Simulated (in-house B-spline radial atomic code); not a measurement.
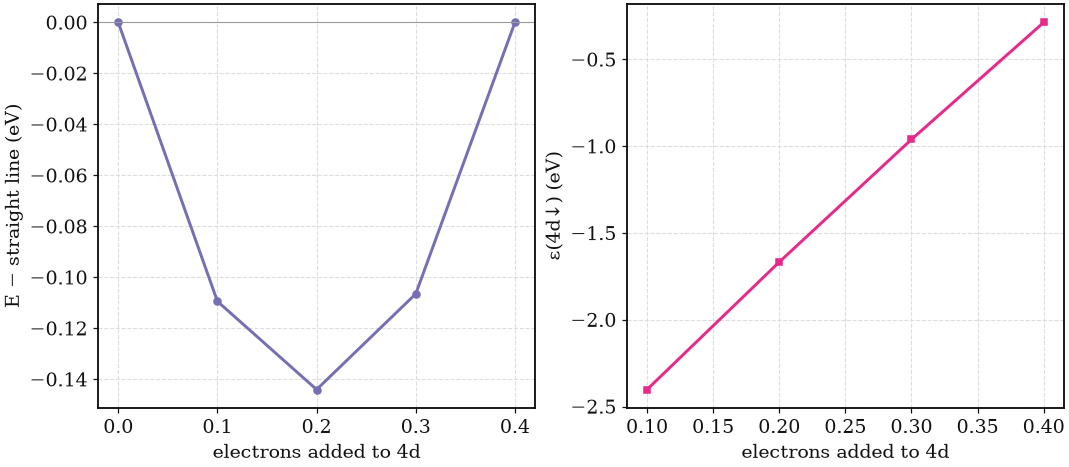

All numbers are computed, not measured: scalar-relativistic (spin-free one-electron X2C) HSE06, spin-polarised, spherical fractional occupations, Fermi nucleus, basis-set limit (an in-house B-spline radial code). The occupation of the 4d shell is varied from Tc ([Kr] 4d5 5s2 (high spin)) to Tc with charge -0.4 ([Kr] 4d5.4 5s2 (4d: 5 up, 0.4 down)), with spherical fractional occupations. The plot shows the total energy less the straight line between the end points, and the eigenvalue of 4d↓.

Is the energy convex or concave in the occupation, and by how much?

The curve is convex (below the straight line), with the largest deviation among the points computed, −0.14 eV, at 0.2. The eigenvalue, which is the slope of the energy (Janak's theorem), moves from −2.40 eV at 0.1 to −0.287 eV at 0.4. Convexity is the mark of the delocalisation error, which puts fractional charges too low; for p, d and f shells the spherical spreading of the fraction adds to it. One end point is itself fractional, so the deviation from the line between whole numbers would be larger. Exact exchange at spherical fractional occupations leaves self-interaction in partly filled shells, which adds to the curvature.

Run times: 5 timed runs behind this needed 1.1 to 1.2 s of wall time each (median 1.1 s), on one thread (processor not recorded).
